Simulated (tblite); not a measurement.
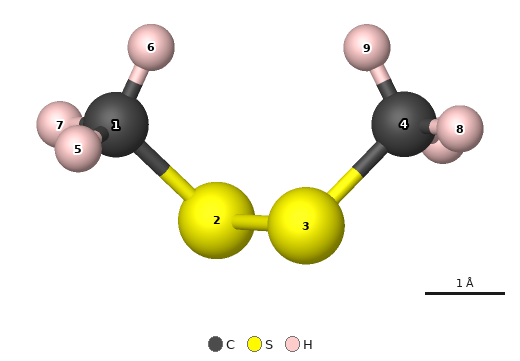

Fig. 1: The starting structure (ball-and-stick view, seen at a tilt; atoms are numbered from 1 in the order of the input). Bond lengths as drawn: C–H 1.08 to 1.09 Å, C–S 1.83 Å and S–S 2.03 Å.

## Molecular dynamics of C2H6S2 (part 1 of 2)

C2H6S2 (dimethyl disulfide), computed with GFN2-xTB Langevin dynamics, gas phase (tblite 0.8.0).

### Input
```
{"job": {"dt": 1.5, "steps": 8000, "equilibration": 400, "friction": 0.005, "h_mass": 4.0, "temperature": 200, "xc": "GFN2-xTB", "basis": "xTB", "kind": "md"}, "charge": 0, "multiplicity": 1}
C     -1.849472    -0.235899     0.494075
S     -0.384734    -0.654405     1.501292
S      0.888038     0.864816     1.076386
C      1.807880     0.219224    -0.363199
H     -2.171618     0.771853     0.734671
H     -1.608598    -0.324105    -0.560851
H     -2.617100    -0.952956     0.763370
H      2.585225     0.944786    -0.575751
H      1.140775     0.125103    -1.214507
H      2.245134    -0.739799    -0.106117
```

The first line tells a small driver script what to run in tblite; the rest is the geometry in Å.

Launched with:
```bash
OMP_NUM_THREADS=1 python <driver script> task.json out
```

### Log
```
t/fs     T/K   E - E0/eV
     0.0    107.7    -0.0000
   525.0    293.8     0.1354
  1050.0    172.6     0.1866
  1575.0    309.3     0.2429
  2100.0    276.4     0.2365
  2625.0    114.6     0.3410
  3150.0    130.6     0.1894
  3675.0    210.8     0.1136
  4200.0    210.3     0.1436
  4725.0    161.9     0.1074
  5250.0    216.8     0.1452
  5775.0    119.8     0.2225
  6300.0    181.0     0.2642
  6825.0    196.3     0.1881
  7350.0    137.2     0.1783
  7875.0    334.6     0.2313
  8400.0    293.5     0.2302
  8925.0    176.5     0.1509
  9450.0    196.8     0.1864
  9975.0    214.9     0.1298
 10500.0    186.2     0.1914
 11025.0    169.4     0.1730
 11550.0    209.3     0.2602
 12075.0    143.2     0.1897
 12600.0    169.4     0.0831
```

### Trajectory as extended XYZ (Å, eV, eV/Å), 25 frames, from step=0 to step=8400
```
10
Properties=species:S:1:pos:R:3:forces:R:3 step=0 time_fs=0.0 energy=-376.53742 temperature=107.7
C    -1.8495   -0.2359    0.4941   -0.0020   0.0020  -0.0010
S    -0.3847   -0.6544    1.5013    0.0000   0.0010   0.0000
S     0.8880    0.8648    1.0764    0.0010  -0.0010  -0.0010
C     1.8079    0.2192   -0.3632   -0.0010   0.0000   0.0000
H    -2.1716    0.7719    0.7347    0.0000  -0.0030   0.0010
H    -1.6086   -0.3241   -0.5609    0.0000   0.0010   0.0010
H    -2.6171   -0.9530    0.7634    0.0020   0.0000  -0.0010
H     2.5852    0.9448   -0.5758   -0.0010   0.0000   0.0000
H     1.1408    0.1251   -1.2145    0.0000   0.0000   0.0010
H     2.2451   -0.7398   -0.1061    0.0020   0.0000   0.0000
10
Properties=species:S:1:pos:R:3:forces:R:3 step=350 time_fs=525.0 energy=-376.40201 temperature=293.8
C    -1.4066    0.2633    1.3217   -0.9870   0.3110  -0.5430
S     0.2511   -0.3445    1.6199    0.4690  -0.0240   0.2990
S     1.2983    1.3846    1.3930    0.0930  -0.2600   0.0280
C     1.7616    1.2980   -0.3670    0.3310  -0.5760  -0.3860
H    -1.7508    0.9411    2.1167    0.3890  -0.0240  -0.3780
H    -1.4077    0.7612    0.3120   -0.3070  -0.5230   1.0550
H    -2.0772   -0.6076    1.3693    0.2890   0.2850  -0.3770
H     1.4011    2.1935   -0.8380   -0.0360   0.2780  -0.2360
H     1.3595    0.4101   -0.8657   -0.2650   0.2420   0.3500
H     2.8415    1.2044   -0.4673    0.0250   0.2900   0.1880
10
Properties=species:S:1:pos:R:3:forces:R:3 step=700 time_fs=1050.0 energy=-376.35080 temperature=172.6
C    -1.6638    0.6132    3.4094    1.2150  -0.7900   0.2470
S    -0.8136   -0.2211    2.0092    0.1780   0.1860  -0.0160
S     1.0394    0.7221    1.8191   -0.6240  -0.3450   0.4910
C     0.8808    1.4165    0.1555   -0.8050  -0.5270  -0.2240
H    -1.0460    0.4183    4.2829   -0.1340  -0.0280   0.1150
H    -1.7616    1.6469    3.2777    0.0520   1.4270  -0.4700
H    -2.6328    0.1985    3.5283   -0.6300  -0.6310  -0.0620
H    -0.1523    1.7865    0.0389    0.6630   0.1300   0.0050
H     1.0399    0.6033   -0.5596    0.0570   0.2510   0.0580
H     1.6454    2.1657    0.0715    0.0280   0.3280  -0.1430
10
Properties=species:S:1:pos:R:3:forces:R:3 step=1050 time_fs=1575.0 energy=-376.29454 temperature=309.3
C    -1.3489    0.8190    3.9170   -0.0220  -0.3010  -0.7230
S    -0.9298    0.0719    2.3101    0.7590   0.0270  -0.4750
S     1.0468    0.5298    1.9706   -0.6010   1.1230  -0.2590
C     0.9401    2.3171    1.2075   -0.3980  -1.5160   1.2650
H    -0.5311    0.7532    4.5864    0.7050  -0.0680   0.5270
H    -1.6596    1.8273    3.7587   -0.2120   0.5950   0.0170
H    -2.1528    0.1922    4.2288   -0.6100  -0.1680   0.4760
H     0.9793    3.0008    2.0594    0.1610  -0.1140  -0.3430
H    -0.0631    2.3166    0.7748    0.6310   0.2140  -0.3490
H     1.8129    2.3628    0.5701   -0.4130   0.2070  -0.1350
10
Properties=species:S:1:pos:R:3:forces:R:3 step=1400 time_fs=2100.0 energy=-376.30087 temperature=276.4
C    -0.6342    1.4149    4.7542    1.5410  -0.4230  -1.4350
S    -0.6850    0.5825    3.0482    0.5670   0.8840   0.2710
S     1.1335    1.2113    2.2356   -0.6800  -0.3410   0.3340
C     0.6316    2.8720    1.6645    0.0430  -0.6660  -0.9970
H     0.0285    0.7289    5.2685   -0.1580   0.2230   0.5180
H    -0.1660    2.4079    4.6692   -0.3850  -0.4740  -0.0090
H    -1.6199    1.4445    5.1259   -0.7790  -0.0020   0.3240
H     0.2729    3.3612    2.5505   -0.2460   0.5330  -0.1670
H    -0.0895    2.7319    0.8400   -0.0540   0.2000   0.7320
H     1.4909    3.3466    1.1996    0.1510   0.0680   0.4280
10
Properties=species:S:1:pos:R:3:forces:R:3 step=1750 time_fs=2625.0 energy=-376.19638 temperature=114.6
C    -0.5718    0.6826    5.0962    0.0880  -0.1060  -0.1120
S    -0.0701    0.0266    3.4661   -0.7340  -1.6270   0.6730
S     0.9560    1.3811    2.5519    1.2470   1.3760  -0.4700
C    -0.2086    2.5178    1.7698   -1.0880   0.1790  -1.7190
H     0.1616    1.2042    5.6739    0.6840   0.3190  -0.1670
H    -1.3975    1.3012    4.8669   -0.8470   0.7940   0.1050
H    -0.9004   -0.1424    5.6860   -0.2570  -0.7040   0.1840
H     0.3167    2.9836    0.9076   -0.0450   0.0860   0.9820
H    -0.7300    3.2311    2.4083    0.6920   0.0610   0.1820
H    -1.0251    1.9839    1.2563    0.2600  -0.3780   0.3430
10
Properties=species:S:1:pos:R:3:forces:R:3 step=2100 time_fs=3150.0 energy=-376.34797 temperature=130.6
C    -0.3992   -0.0242    5.1428   -0.3930   0.7090   1.2470
S    -0.6418   -0.2592    3.4118    0.2100   0.3890  -1.2810
S     0.8292    0.9560    2.6088   -0.4380   0.1820   0.0400
C     0.0532    2.6251    2.5657   -0.2380   0.8830   0.0810
H     0.6331   -0.0901    5.4057    0.6940  -0.1060   0.0630
H    -0.7975    0.9275    5.5157    0.0900   0.0330  -0.3470
H    -0.9490   -0.7809    5.6685   -0.2150  -0.5740   0.0920
H     0.7890    3.4064    2.2046   -0.8380  -1.2460   0.1280
H    -0.2263    2.9159    3.5819    0.2240  -0.1520   0.0320
H    -0.9011    2.6286    1.9988    0.9020  -0.1160  -0.0560
10
Properties=species:S:1:pos:R:3:forces:R:3 step=2450 time_fs=3675.0 energy=-376.42377 temperature=210.8
C     0.3182   -0.7074    4.9145   -0.2130   0.1990  -0.2030
S    -0.1738    0.1142    3.3309    0.5650   0.1870   0.2020
S     1.3698    1.4779    2.9989   -0.5690  -0.8210   0.1990
C     0.6829    3.0261    3.5997    0.2020   1.3170  -0.3340
H     1.2906   -1.1676    4.7953   -0.0540  -0.1790  -0.1090
H     0.3738    0.0430    5.6859   -0.0130   0.2590   0.2030
H    -0.4611   -1.4268    5.1811    0.2680   0.1400  -0.3090
H     1.5194    3.7520    3.5435   -0.3120  -0.4990   0.3610
H     0.2479    2.9898    4.5904    0.2700  -0.2470   0.1550
H    -0.0674    3.4384    2.9263   -0.1420  -0.3550  -0.1670
10
Properties=species:S:1:pos:R:3:forces:R:3 step=2800 time_fs=4200.0 energy=-376.39381 temperature=210.3
C    -0.1350   -0.2678    3.7324   -0.0020   1.3860   0.3570
S    -0.6329    1.0371    2.5226    0.5250   0.0050  -0.0280
S     0.9746    2.3303    2.5820   -0.5970  -0.1190  -0.1100
C     0.3482    3.6016    3.7264    0.0590   1.0280   0.0010
H     0.8422   -0.6501    3.4707   -0.1660  -0.1820   0.0090
H    -0.1487    0.2097    4.7174    0.3490  -0.0980  -0.1170
H    -0.9434   -0.9555    3.7343   -0.3020  -0.8170  -0.2980
H     1.2366    4.0562    4.1860   -0.2800  -0.1300  -0.1730
H    -0.2168    3.0885    4.4904   -0.1990   0.0750   0.1060
H    -0.2600    4.4275    3.2524    0.6150  -1.1480   0.2530
10
Properties=species:S:1:pos:R:3:forces:R:3 step=3150 time_fs=4725.0 energy=-376.43006 temperature=161.9
C     1.4819   -0.5132    2.7986   -0.6380  -0.3920   0.8260
S    -0.2432    0.0827    2.4146    0.7170  -0.7670   0.1490
S     0.1072    2.0355    2.3028   -0.0200   0.5540   0.0280
C    -0.0870    2.5791    4.0501   -0.2340   0.6610  -0.5120
H     2.1490   -0.2420    2.0158    0.3670   0.5510  -0.4160
H     1.7921   -0.1465    3.7934   -0.1610  -0.0310  -0.6480
H     1.4584   -1.5968    2.8225   -0.2490  -0.1050   0.1050
H     0.8216    3.0887    4.3287    0.1820   0.0860   0.1260
H    -0.2777    1.7440    4.6882   -0.0900  -0.4260   0.2100
H    -0.9239    3.2799    4.0624    0.1260  -0.1310   0.1330
10
Properties=species:S:1:pos:R:3:forces:R:3 step=3500 time_fs=5250.0 energy=-376.39220 temperature=216.8
C     1.7463    0.0329    1.0771   -1.3350   0.4780  -0.5210
S     0.1750   -0.2372    2.0411    0.7070  -0.3170   0.0990
S    -0.9895    1.2885    1.4656   -0.1840   0.1260  -0.6640
C    -0.5775    2.5749    2.6504    0.3750   0.9240   1.1990
H     1.5236   -0.2552    0.0543    0.0630   0.0450  -0.0740
H     1.9778    1.0851    1.1273    0.1310   0.1760   0.0320
H     2.5352   -0.5565    1.4506    0.5810  -0.6100   0.6220
H     0.4790    2.9698    2.5563   -1.1750  -0.5910   0.0190
H    -0.7504    2.1260    3.6515    0.3670   0.4020  -0.4940
H    -1.2876    3.4236    2.5559    0.4710  -0.6330  -0.2180
10
Properties=species:S:1:pos:R:3:forces:R:3 step=3850 time_fs=5775.0 energy=-376.31489 temperature=119.8
C     1.8413    0.6101    0.8008    0.5540   0.2220   0.7730
S     0.2354   -0.1501    1.3537    1.2850  -0.8420  -0.3950
S    -1.0818    1.2876    1.0522   -0.3750  -0.0310  -0.7810
C    -1.1299    2.0046    2.6668    0.0300   1.7740   0.9150
H     2.5640   -0.1648    0.5086   -0.5220   0.0850   0.2870
H     1.6748    1.2443   -0.0684   -0.1410   0.0360   0.3050
H     2.2644    1.1761    1.6793   -0.4410  -0.4330  -1.0350
H    -0.2003    2.5405    2.9197   -0.0760  -0.2850  -0.2780
H    -1.3213    1.3096    3.4841   -0.3740   0.0170  -0.3640
H    -1.8862    2.8017    2.5360    0.0590  -0.5430   0.5730
10
Properties=species:S:1:pos:R:3:forces:R:3 step=4200 time_fs=6300.0 energy=-376.27319 temperature=181.0
C     1.4097    1.1831    0.6031    0.8650  -0.0060  -0.8640
S     0.0611    0.1012    1.0487    0.1810  -0.8070   0.8350
S    -1.5452    1.1200    0.5369   -1.1750   0.6870  -1.0540
C    -2.0980    1.9110    2.0726    0.2190  -0.8370   1.3510
H     2.3126    0.6530    0.8497    0.3620  -0.2890   0.4120
H     1.4295    1.2305   -0.4854   -0.1800   0.4850  -0.0040
H     1.4485    2.1532    1.0760   -0.3900   0.1140   0.0480
H    -1.1868    2.3279    2.5259   -0.4550  -0.3340   0.2170
H    -2.5839    1.0924    2.6684    0.7360   0.7910  -0.1810
H    -2.8228    2.7011    2.0126   -0.1620   0.1960  -0.7600
10
Properties=species:S:1:pos:R:3:forces:R:3 step=4550 time_fs=6825.0 energy=-376.34928 temperature=196.3
C     0.8577    2.1426    2.2337    0.1920  -0.5360   0.6410
S    -0.3806    0.8147    1.9159    0.5960  -0.4180   0.3330
S    -1.8309    1.6541    0.8558   -0.7840   0.5020  -0.3110
C    -3.0537    2.3312    2.0666   -0.7820  -0.3790   0.6350
H     1.6855    1.6799    2.8218   -0.5330   0.2570  -0.8720
H     1.1612    2.6362    1.3152    0.0980  -0.2210   0.1620
H     0.3555    2.8080    2.9080   -0.1150   0.6320   0.1550
H    -3.1023    1.6485    2.9675    0.1010   0.8470  -1.0510
H    -4.0681    2.4067    1.6014    0.9790  -0.4320   0.1640
H    -2.7898    3.3537    2.3373    0.2480  -0.2520   0.1440
```

Timing: the tblite run behind this (10 atoms in its input) took 26 s of wall time on one thread of Arm Neoverse V2, with a peak memory of 0.36 GiB. The host was shared, so the time is rough.
